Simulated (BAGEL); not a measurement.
# AlBr2 (SMILES [Br][Al][Br]): UHF/3-21G (density fitting with qzvpp-jkfit)

Aim: the energy change on altering one bond length of AlBr2 at UHF/3-21G (density fitting with qzvpp-jkfit), from 2 runs. 

The results are computed with BAGEL 1.2.2.

5 further runs of the same task are left out: 1 for a known fault of the program, 1 that didn't finish, 3 set aside as unsound or not needed.

## Step 1: The system as given

AlBr2 has 3 atoms, charge 0, and is taken as a doublet. As SMILES, `[Br][Al][Br]`. Geometry: relaxed at PBE0-D4/def2-TZVP.

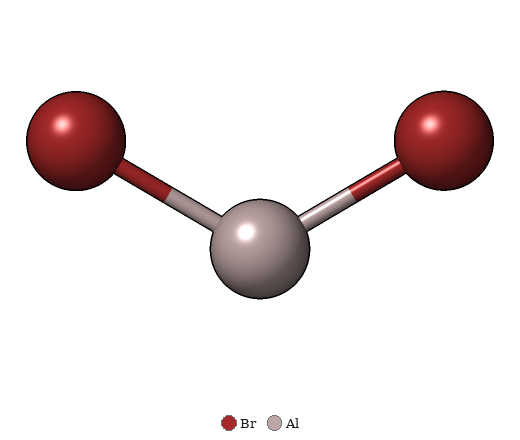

The structure, seen from a chosen angle (bromine red, aluminium light grey).

## Step 2: A single-point energy at UHF/3-21G (density fitting with qzvpp-jkfit)

Input file input.json:

```json
{ "bagel" : [

{
  "title" : "molecule",
  "basis" : "3-21g",
  "df_basis" : "qzvpp-jkfit",
  "angstrom" : true,
  "geometry" : [
    { "atom" : "Br", "xyz" : [       0.607000,       1.799800,       0.519400 ] },
    { "atom" : "Al", "xyz" : [       0.569000,      -0.451900,       0.265200 ] },
    { "atom" : "Br", "xyz" : [      -1.186900,      -1.412700,      -0.797800 ] }
  ]
},

{
  "title" : "uhf",
  "nopen" : 1
},

{
  "title" : "print",
  "file" : "orbitals.molden",
  "orbitals" : true
}

]}
```

Launch:

```sh
$ BAGEL_NUM_THREADS=1 BAGEL input.json > input.out
```

The program printed:

```text
* using 1 threads per process

  ===============================================================
  ===============================================================

  *** Geometry ***

  { "atom" : "Br", "xyz" : [      1.147064,      3.401129,      0.981524 ] },
  { "atom" : "Al", "xyz" : [      1.075254,     -0.853967,      0.501155 ] },
  { "atom" : "Br", "xyz" : [     -2.242916,     -2.669616,     -1.507624 ] },

  Number of auxiliary basis functions:      660

  Since a DF basis is specified, we compute 2- and 3-index integrals:
    o Being stored without compression. Storage requirement is 0.017 GB

  Number of basis functions:       57
  Number of electrons      :       83

    * METHOD: MOLECULE                             0.46

  *** Open-shell HF ***

  === Nuclear Repulsion ===
   378.3520252201

      * DIIS with orbital gradients will be used.

  === UHF iteration (3-21g) ===
      0      -5360.72835523          0.01281800           0.26
      1      -5360.77585276          0.00448009           0.26
      2      -5360.78250004          0.00160455           0.26
      3      -5360.78368736          0.00066261           0.25
      4      -5360.78425338          0.00009299           0.31
      5      -5360.78428086          0.00003398           0.27
      6      -5360.78428523          0.00001156           0.26
      7      -5360.78428597          0.00000339           0.26
      8      -5360.78428600          0.00000092           0.25
      9      -5360.78428600          0.00000014           0.26
     10      -5360.78428600          0.00000003           0.26
     11      -5360.78428600          0.00000001           0.26
     12      -5360.78428600          0.00000001           0.25
    * SCF iteration converged.

    * S^2 (UHF) is 0.7547

    * Permanent dipole moment:
           (   -0.707431,     0.531566,    -0.333067) a.u.

    * METHOD: UHF                                  3.68

    * METHOD: PRINT                                0.01

  ===============================================================
```

It took 4.5 s on 1 thread of Intel Xeon Platinum 8259CL at 2.50GHz (Skylake/Cascade Lake), shared host; peak memory 0.13 GiB.

## Step 3: The distorted shape at the same level

Input file input.json:

```json
{ "bagel" : [

{
  "title" : "molecule",
  "basis" : "3-21g",
  "df_basis" : "qzvpp-jkfit",
  "angstrom" : "true",
  "geometry" : [
    { "atom" : "Br", "xyz" : [       1.484944,       2.280197,       1.050896 ] },
    { "atom" : "Al", "xyz" : [       1.446944,       0.028497,       0.796696 ] },
    { "atom" : "Br", "xyz" : [      -1.186900,      -1.412700,      -0.797800 ] }
  ]
},

{
  "title" : "uhf",
  "nopen" : 1
},

{
  "title" : "print",
  "file" : "orbitals.molden",
  "orbitals" : "true"
}

]}
```

Launch:

```sh
$ BAGEL_NUM_THREADS=1 BAGEL input.json > input.out
```

The program printed:

```text
* using 1 threads per process

  ===============================================================
  ===============================================================

  *** Geometry ***

  { "atom" : "Br", "xyz" : [      2.806137,      4.308948,      1.985906 ] },
  { "atom" : "Al", "xyz" : [      2.734328,      0.053852,      1.505537 ] },
  { "atom" : "Br", "xyz" : [     -2.242916,     -2.669616,     -1.507624 ] },

  Number of auxiliary basis functions:      660

  Since a DF basis is specified, we compute 2- and 3-index integrals:
    o Being stored without compression. Storage requirement is 0.017 GB

  Number of basis functions:       57
  Number of electrons      :       83

    * METHOD: MOLECULE                             0.59

  *** Open-shell HF ***

  === Nuclear Repulsion ===
   308.8579947880

      * DIIS with orbital gradients will be used.

  === UHF iteration (3-21g) ===
      0      -5360.61662788          0.01532906           0.33
      1      -5360.69501102          0.00707671           0.31
      2      -5360.71145488          0.00291437           0.37
      3      -5360.71668902          0.00135215           0.36
      4      -5360.72261291          0.00119513           0.26
      5      -5360.72897551          0.00086772           0.26
      6      -5360.72975392          0.00113527           0.27
      7      -5360.73139588          0.00029889           0.43
      8      -5360.73166655          0.00016327           0.35
      9      -5360.73170726          0.00006801           0.26
     10      -5360.73174077          0.00005177           0.26
     11      -5360.73176537          0.00004288           0.27
     12      -5360.73178013          0.00003842           0.26
     13      -5360.73178751          0.00003330           0.30
     14      -5360.73179520          0.00002339           0.29
     15      -5360.73179995          0.00001288           0.35
     16      -5360.73180093          0.00000666           0.26
     17      -5360.73180111          0.00000436           0.31
     18      -5360.73180121          0.00000249           0.26
     19      -5360.73180127          0.00000197           0.26
     20      -5360.73180132          0.00000156           0.26
     21      -5360.73180134          0.00000140           0.26
     22      -5360.73180134          0.00000124           0.26
     23      -5360.73180135          0.00000108           0.26
     24      -5360.73180136          0.00000091           0.26
     25      -5360.73180136          0.00000066           0.26
     26      -5360.73180137          0.00000045           0.26
     27      -5360.73180137          0.00000036           0.33
     28      -5360.73180137          0.00000028           0.26
     29      -5360.73180137          0.00000020           0.26
     30      -5360.73180137          0.00000014           0.26
     31      -5360.73180137          0.00000009           0.26
     32      -5360.73180137          0.00000008           0.26
     33      -5360.73180137          0.00000006           0.26
     34      -5360.73180137          0.00000005           0.26
     35      -5360.73180137          0.00000004           0.28
     36      -5360.73180137          0.00000004           0.26
     37      -5360.73180137          0.00000004           0.26
     38      -5360.73180137          0.00000003           0.36
     39      -5360.73180137          0.00000002           0.27
     40      -5360.73180137          0.00000002           0.38
     41      -5360.73180137          0.00000001           0.26
     42      -5360.73180137          0.00000001           0.26
    * SCF iteration converged.

    * S^2 (UHF) is 0.8623

    * Permanent dipole moment:
           (   -0.482932,     0.512445,    -0.211870) a.u.

    * METHOD: UHF                                 12.64

    * METHOD: PRINT                                0.01

  ===============================================================
```

Run time: 14 s. Hardware: 1 thread of Intel Xeon Platinum 8259CL at 2.50GHz (Skylake/Cascade Lake), shared host; peak memory 0.13 GiB.

## Step 4: What came out

At UHF/3-21G (density fitting with qzvpp-jkfit):

```
                                                           quantity           value
                                          first shape: total energy  -5360.78429 Eh
                                         first shape: dipole moment          2.40 D
                                                  first shape: ⟨S²⟩           0.755
                                      distorted shape: total energy  -5360.73180 Eh
                                     distorted shape: dipole moment          1.87 D
                                              distorted shape: ⟨S²⟩           0.862
energy change with the Al2–Br3 bond stretched from 2.266 to 3.400 Å        1.428 eV
```

**Reading.** With the Al2–Br3 bond stretched from 2.266 to 3.400 Å the energy rises by 1.43 eV (138 kJ/mol). The first shape isn't relaxed at this level, so the change isn't measured from a minimum. ⟨S²⟩ (distorted shape) is 0.86 where a pure doublet has 0.75: the reference is spin-contaminated.
